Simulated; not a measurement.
**AlH2ClF: geometry relaxation**

- system: AlH2ClF, multiplicity 2
- method: UKS PBE-D4/6-31G*

The input holds or restrains some coordinates. It belongs to a series of runs on one base structure; here: pulled along the bonds that form and break, towards end B.

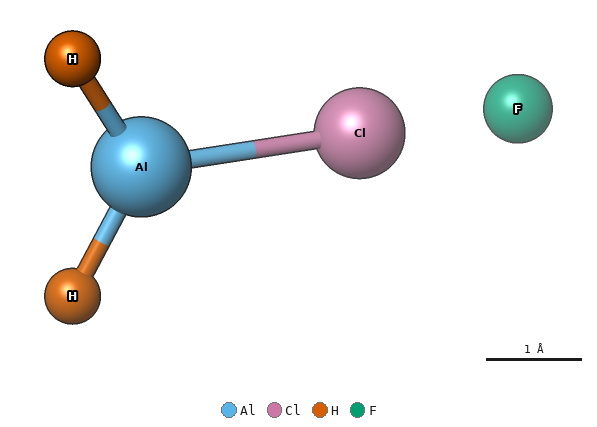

Fig. 1: The starting structure (ball-and-stick view, seen at a tilt). Sticks mark near contacts.

## Input
```yaml
crystal:
  periodic: [false, false, false]
  atoms:
    - { symbol: Al, position_ang: [0.0, 0.0, 0.0] }
    - { symbol: Cl, position_ang: [0.0, 0.0, 2.48] }
    - { symbol: H, position_ang: [1.351, 0.0, -0.78] }
    - { symbol: H, position_ang: [-1.351, 0.0, -0.78] }
    - { symbol: F, position_ang: [0.0, 0.0, 4.28] }
magnetization:
  spin_polarized: true
  initial_magnetization: 1
basis:
  gaussian: { orbitals: "6-31G*" }
hamiltonian:
  xc: pbe
  dispersion: d4
relax:
  f_tol: 0.15
  max_steps: 25
  restrain:
    - { distance: [1, 4], at: 1.5, k: 30.0 }
    - { distance: [0, 1], at: 3.43, k: 30.0 }
output:
  orbitals: {}
```

Command:
```bash
dft run input.yaml --threads 1 --pin off --max-ram 2048MiB --backend cpu --events-out ev --progress --plain --runs-dir out
```

## The program's output
```
The last accepted step is kept in [file] (removed where the run ends without a failure and the disk answers)
Engine: dft, aarch64-unknown-linux-gnu
Functional definition: PBE
  parameter kappa = 0.804
  parameter beta = 0.06672455060314922
  exchange = pbe_x(kappa = kappa, mu = beta*pi^2/3)
  correlation = pbe_c(beta = beta)
651 factors; their error is unknown
mean field evaluation 1: about -21851.1140 eV, gradient 2.3e1 eV
mean field evaluation 2: about -21703.0884 eV, gradient 1.5e2 eV
mean field evaluation 4: about -21853.1401 eV, gradient 7.0e0 eV
mean field evaluation 8: about -21853.4666 eV, gradient 1.2e-1 eV
mean field evaluation 16: about -21853.4457 eV, gradient 6.7e-5 eV
mean field evaluation 32: about -21851.9695 eV, gradient 2.4e-5 eV
mean field -21853.44566647 eV, -803.0993154453 hartree, gradient 6.7e-5 eV, S^2 0.753258; 6 other end points of the search recorded, 0 dependent functions left out
the calculation of the forces begins
reference -21853.44570625 eV, -803.0993169070 hartree; 21, 20 occupied and 36, 37 virtual orbitals, 651 factors
relax step   1: F+E_penalty+E_count = -21853.51153451 eV  Δ(F+E_penalty+E_count) = +0.000e0 eV  max|allowed force component| = 3.650e0 eV/Å  E_restraint = 14.88750000 eV  max|allowed force component, restraints' pulls added| = 3.385e1 eV/Å  Δτ_max = 0.0000 Å  (140 SCF iters, accepted)
  distance Cl 1 - F 4 = 1.8000 Å
  distance Al 0 - Cl 1 = 2.4800 Å
these checks for a lower state are left out or cut short: starts, cluster_reference, orbital_swaps, neighbouring_geometries, increment
651 factors; their error is unknown
mean field -21852.57961017 eV, -803.0674884633 hartree, gradient 1.1e-5 eV, S^2 0.752659; 0 other end points of the search recorded, 0 dependent functions left out
the calculation of the forces begins
reference -21852.57965243 eV, -803.0674900164 hartree; 21, 20 occupied and 36, 37 virtual orbitals, 651 factors
relax step   2: F+E_penalty+E_count = -21852.64802712 eV  Δ(F+E_penalty+E_count) = +8.635e-1 eV  max|allowed force component| = 4.081e0 eV/Å  E_restraint = 5.55535232 eV  max|allowed force component, restraints' pulls added| = 1.854e1 eV/Å  Δτ_max = 0.1911 Å  (35 SCF iters, accepted)
  distance Cl 1 - F 4 = 1.6698 Å
  distance Al 0 - Cl 1 = 2.8456 Å
these checks for a lower state are left out or cut short: starts, cluster_reference, orbital_swaps, neighbouring_geometries, increment
651 factors; their error is unknown
mean field -21851.82313624 eV, -803.0396885591 hartree, gradient 2.6e-5 eV, S^2 0.751381; 0 other end points of the search recorded, 0 dependent functions left out
the calculation of the forces begins
reference -21851.82318006 eV, -803.0396901693 hartree; 21, 20 occupied and 36, 37 virtual orbitals, 651 factors
relax step   3: F+E_penalty+E_count = -21851.89050129 eV  Δ(F+E_penalty+E_count) = +7.575e-1 eV  max|allowed force component| = 5.983e0 eV/Å  E_restraint = 0.64640005 eV  max|allowed force component, restraints' pulls added| = 3.618e0 eV/Å  Δτ_max = 0.1948 Å  (34 SCF iters, accepted)
  distance Cl 1 - F 4 = 1.5688 Å
  distance Al 0 - Cl 1 = 3.2341 Å
these checks for a lower state are left out or cut short: starts, cluster_reference, orbital_swaps, neighbouring_geometries, increment
651 factors; their error is unknown
mean field evaluation 64: about -21852.1512 eV, gradient 2.6e0 eV
mean field -21852.19055888 eV, -803.0531910920 hartree, gradient 2.4e-5 eV, S^2 0.751217; 0 other end points of the search recorded, 0 dependent functions left out
the calculation of the forces begins
reference -21852.19060325 eV, -803.0531927227 hartree; 21, 20 occupied and 36, 37 virtual orbitals, 651 factors
relax step   4: F+E_penalty+E_count = -21852.25435399 eV  Δ(F+E_penalty+E_count) = -3.639e-1 eV  max|allowed force component| = 3.833e0 eV/Å  E_restraint = 0.20759658 eV  max|allowed force component, restraints' pulls added| = 4.427e-1 eV/Å  Δτ_max = 0.1968 Å  (31 SCF iters, accepted)
  distance Cl 1 - F 4 = 1.6142 Å
  distance Al 0 - Cl 1 = 3.4017 Å
these checks for a lower state are left out or cut short: starts, cluster_reference, orbital_swaps, neighbouring_geometries, increment
651 factors; their error is unknown
mean field -21852.23875216 eV, -803.0549621625 hartree, gradient 1.2e-5 eV, S^2 0.751250; 0 other end points of the search recorded, 0 dependent functions left out
the calculation of the forces begins
reference -21852.23879605 eV, -803.0549637754 hartree; 21, 20 occupied and 36, 37 virtual orbitals, 651 factors
relax step   5: F+E_penalty+E_count = -21852.30179017 eV  Δ(F+E_penalty+E_count) = -4.744e-2 eV  max|allowed force component| = 3.434e0 eV/Å  E_restraint = 0.20164679 eV  max|allowed force component, restraints' pulls added| = 4.090e-1 eV/Å  Δτ_max = 0.1547 Å  (32 SCF iters, accepted)
  distance Cl 1 - F 4 = 1.6154 Å
  distance Al 0 - Cl 1 = 3.4192 Å
these checks for a lower state are left out or cut short: starts, cluster_reference, orbital_swaps, neighbouring_geometries, increment
651 factors; their error is unknown
mean field -21852.22721415 eV, -803.0545381483 hartree, gradient 1.8e-5 eV, S^2 0.751208; 0 other end points of the search recorded, 0 dependent functions left out
the calculation of the forces begins
reference -21852.22725814 eV, -803.0545397652 hartree; 21, 20 occupied and 36, 37 virtual orbitals, 651 factors
relax step   6: F+E_penalty+E_count = -21852.29040461 eV  Δ(F+E_penalty+E_count) = +1.139e-2 eV  max|allowed force component| = 3.717e0 eV/Å  E_restraint = 0.18145207 eV  max|allowed force component, restraints' pulls added| = 5.913e-2 eV/Å  Δτ_max = 0.0448 Å  (31 SCF iters, accepted)
  distance Cl 1 - F 4 = 1.6093 Å
  distance Al 0 - Cl 1 = 3.4173 Å
651 factors; their error is unknown
mean field evaluation 96: about -21852.2512 eV, gradient 1.6e-1 eV
```

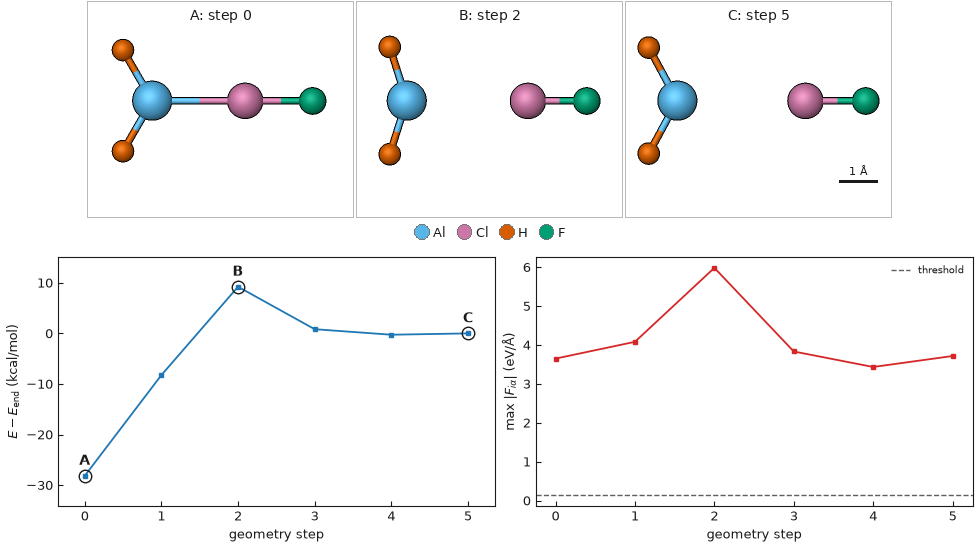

Fig. 2: Frames of the restrained relaxation (ball-and-stick view, seen at a tilt) above the curves, on which the letters mark them (the first geometry is step 0 here and step 1 in the log).

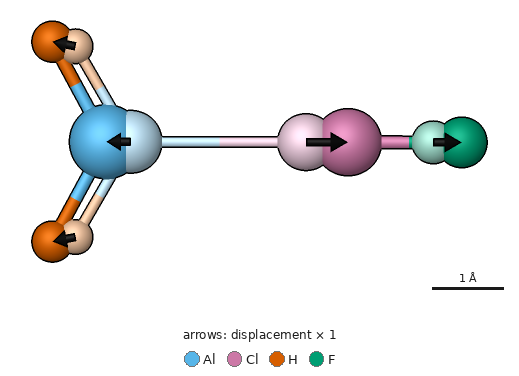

Fig. 3: Start (faint) and end (solid) with the displacements as black arrows, at true length (ball-and-stick view, seen at a tilt). The two geometries are laid on each other by the best rigid fit. The largest move after the best rigid fit is that of Cl2, 0.59 Å. Largest moves by element: Cl 0.59 Å, F 0.40 Å, Al 0.34 Å, H 0.33 Å. Among the contacts that change: Al1–Cl2 2.480 → 3.417 Å, Cl2–F5 1.800 → 1.609 Å, Al1–H3 1.560 → 1.609 Å. Bonds break: Al1–Cl2 (2.48 → 3.42 Å). Among the angles that change: H3–Al1–H4 120.0° → 123.3°. After 5 geometry steps the energy has risen by 28.2 kcal/mol. The largest force component goes from 3.6 to 3.7 eV/Å. (Atoms are counted from 1 in the order of the input.)

```
mean field -21852.22721415 eV, -803.0545381483 hartree, gradient 1.8e-5 eV, S^2 0.751208; 1 other end points of the search recorded, 0 dependent functions left out
the calculation of the forces begins
reference -21852.22725814 eV, -803.0545397652 hartree; 21, 20 occupied and 36, 37 virtual orbitals, 651 factors
Total energy: -21852.29044861 eV, -803.0568619720 hartree
Atom 0 at    -0.000000    -0.000000    -0.343110 Å, force     0.000001     0.000000     0.432286 eV/Å
Atom 1 at     0.000003     0.000002     3.074230 Å, force     0.000009    -0.000000    -3.716574 eV/Å
Atom 2 at     1.415866    -0.000000    -1.107302 Å, force     0.023115    -0.000000    -0.023833 eV/Å
Atom 3 at    -1.415866    -0.000000    -1.107303 Å, force    -0.023115    -0.000000    -0.023832 eV/Å
Atom 4 at    -0.000002    -0.000001     4.683484 Å, force    -0.000010     0.000000     3.331953 eV/Å
Dipole moment:    -0.000000    -0.000000    -0.556641 e Å
```

## Trajectory as extended XYZ (Å, eV, eV/Å), 6 frames, from step=1 to step=6
```
5
Properties=species:S:1:pos:R:3:forces:R:3 step=1 energy=-21853.51154
Al    0.0000    0.0000    0.0000    0.0000   0.0000   1.5167
Cl    0.0000    0.0000    2.4800    0.0000   0.0000  -3.6496
H     1.3510    0.0000   -0.7800    0.5939   0.0000  -0.0296
H    -1.3510    0.0000   -0.7800   -0.5939   0.0000  -0.0296
F     0.0000    0.0000    4.2800    0.0000   0.0000   2.1921
5
Properties=species:S:1:pos:R:3:forces:R:3 step=2 energy=-21852.64803
Al    0.0000    0.0000   -0.1911    0.0000   0.0000   2.3149
Cl    0.0000    0.0000    2.6545    0.0000   0.0000  -4.0811
H     1.3749    0.0000   -0.7938    1.3737   0.0000  -0.7313
H    -1.3749    0.0000   -0.7938   -1.3737   0.0000  -0.7313
F     0.0000    0.0000    4.3243    0.0000   0.0000   3.2288
5
Properties=species:S:1:pos:R:3:forces:R:3 step=3 energy=-21851.89050
Al    0.0000    0.0000   -0.3859    0.0000   0.0000   2.2577
Cl    0.0000    0.0000    2.8482    0.0000   0.0000  -5.9829
H     1.4336    0.0000   -0.8397    1.2948   0.0000  -0.9117
H    -1.4336    0.0000   -0.8397   -1.2948   0.0000  -0.9117
F     0.0000    0.0000    4.4170    0.0000   0.0000   5.5485
5
Properties=species:S:1:pos:R:3:forces:R:3 step=4 energy=-21852.25435
Al    0.0000    0.0000   -0.4021    0.0000   0.0000   1.2197
Cl    0.0000    0.0000    2.9996    0.0000   0.0000  -3.8325
H     1.4576    0.0000   -1.0056    0.2493   0.0000  -0.3956
H    -1.4576    0.0000   -1.0056   -0.2493   0.0000  -0.3956
F     0.0000    0.0000    4.6137    0.0000   0.0000   3.4040
5
Properties=species:S:1:pos:R:3:forces:R:3 step=5 energy=-21852.30179
Al    0.0000    0.0000   -0.3193    0.0000   0.0000   0.0686
Cl    0.0000    0.0000    3.1000    0.0000   0.0000  -3.4342
H     1.3973    0.0000   -1.1480   -0.0608   0.0000   0.1556
H    -1.3973    0.0000   -1.1480    0.0608   0.0000   0.1556
F     0.0000    0.0000    4.7154    0.0000   0.0000   3.0543
5
Properties=species:S:1:pos:R:3:forces:R:3 step=6 energy=-21852.29040
Al    0.0000    0.0000   -0.3431    0.0000   0.0000   0.4323
Cl    0.0000    0.0000    3.0742    0.0000   0.0000  -3.7166
H     1.4159    0.0000   -1.1073    0.0231   0.0000  -0.0238
H    -1.4159    0.0000   -1.1073   -0.0231   0.0000  -0.0238
F     0.0000    0.0000    4.6835    0.0000   0.0000   3.3320
```

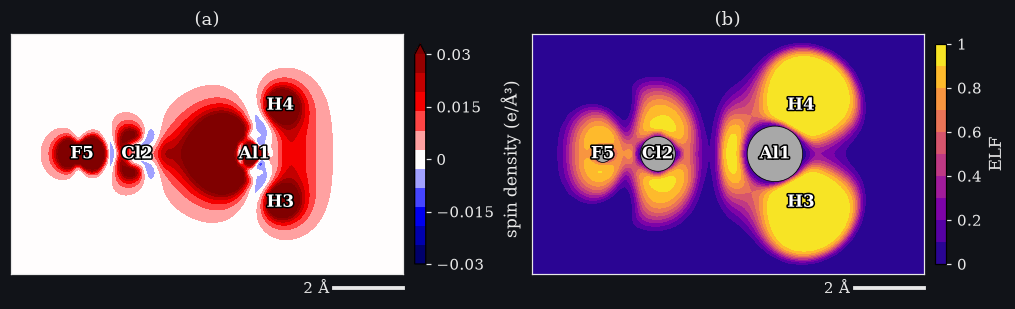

Fig. 4: (a) spin density; (b) ELF on the molecular plane. Grey discs, where drawn, cover atomic cores. Al–H (1.61 Å): the ELF climbs to about 1 towards the hydrogen, as it does in any bond to H. The unpaired spin (1 electron) lies mostly on Al1 (about 0.7), Cl2 (about 0.1) and F5 (about 0.1), in electrons by Hirshfeld's partition.

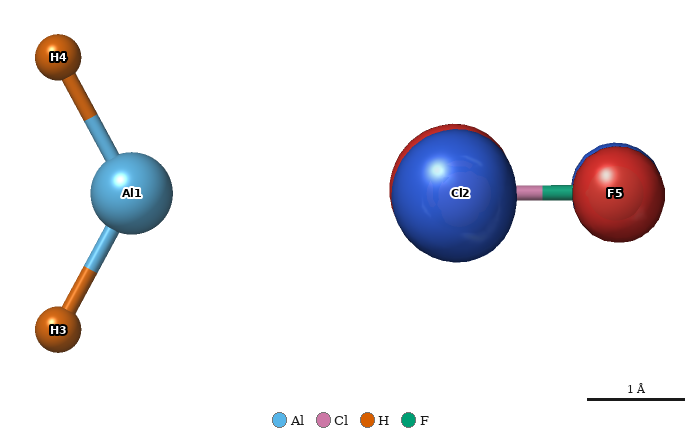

Fig. 5: One frontier orbital at ±0.3 Å⁻³ᐟ² (blue and red are the two phases), seen face on. The HOMO−1 (β), at −6.59 eV. By Hirshfeld shares it lies mainly on Cl2 (65 %) and F5 (35 %); it changes sign across the molecular plane (π type); π-antibonding (a node) across Cl2–F5.

## Summary

| quantity | value |
| --- | --- |
| outcome | converged under the restraints of the input |
| total energy | −21852.2904 eV |
| mean-field energy | −21852.2273 eV |
| ⟨S²⟩ | 0.751 |
| largest force (length of the vector) at the end, held atoms and coordinates included | 3.717 eV/Å |
| hardware | 1 thread of Arm Neoverse V1, 24 GiB of memory available, shared host |
| wall time | 23 s |
| peak memory | 0.15 GiB |
